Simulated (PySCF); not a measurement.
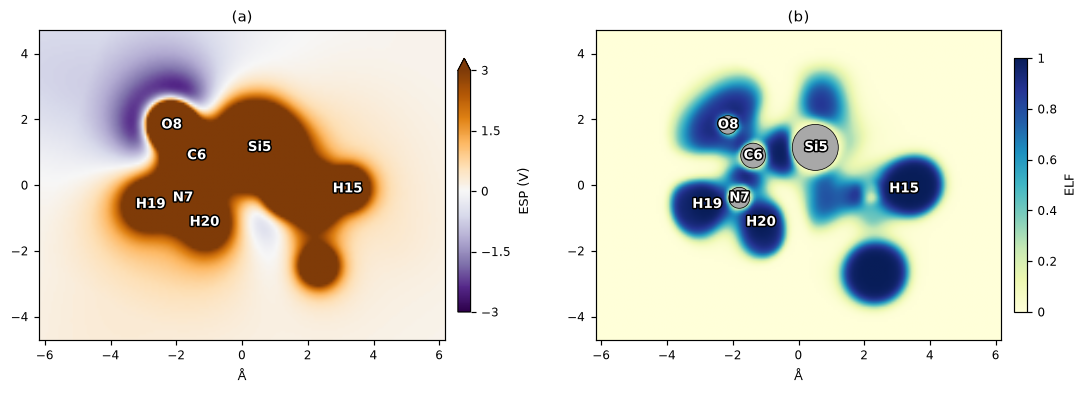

Figure. C5H11NO2Si. (a) molecular electrostatic potential; (b) electron localisation function on the plane of atoms C6, N7 and H19. Grey discs cover the atomic cores in the ELF map.

Geometry: GFN2-xTB.

These are results of PySCF, PBE0/pcSseg-1, SCF density, gas phase, non-relativistic, not measurements.

Input

```
{"job": {"kind": "nmr", "xc": "PBE0", "basis": "pcSseg-1"}, "charge": 0, "multiplicity": 1}
C     -2.762403    -0.911331     0.016893
C     -1.371309    -0.822898     0.631506
C     -0.768199     0.559415     0.452740
C     -0.306631     0.906111    -0.968379
Si     1.367221     1.258641    -0.123910
C      2.932422     0.199072    -0.429037
N      2.944715    -1.009746     0.174010
O      3.851489     0.588175    -1.121611
O      0.488268     0.652183     1.150445
H     -2.729595    -0.656930    -1.039846
H     -3.158063    -1.918738     0.117948
H     -3.442121    -0.222362     0.513222
H     -0.706525    -1.555344     0.166841
H     -1.419244    -1.042699     1.700096
H     -1.435287     1.320133     0.867472
H     -0.356712     0.055340    -1.642023
H     -0.832986     1.741781    -1.415463
H      1.702731     2.674286    -0.002191
H      3.768436    -1.589567     0.112103
H      2.228646    -1.252409     0.836148
```

Launched as:

```sh
OMP_NUM_THREADS=1 python probes_run.py task.json out
```

> Interpret the plot.

The plane passes through Si, C, N, O and H nuclei.
C–O (1.21 Å): the ELF peaks at about 0.85 between the atoms (a multiple bond).
C–N (1.35 Å): the ELF peaks at about 0.90 between the atoms (a covalent bond).
C–Si (1.91 Å): the ELF peaks at about 1 between the atoms: a shared electron pair.
N–H (1.01 Å): the ELF climbs to about 1 towards the hydrogen, as it does in any bond to H: an ordinary covalent bond to hydrogen.
The ELF also peaks beside O8, away from the bonds: lone-pair regions.
Outside the dense part of the molecule the potential is most negative (−2.4 V) near O8.

Timing: the PBE0/pcSseg-1 NMR shielding run behind this (20 atoms in its input) took 2.7 min of wall time on one thread of Intel Xeon at 2.5 GHz, with a peak memory of 0.96 GiB. The host was shared with other jobs.
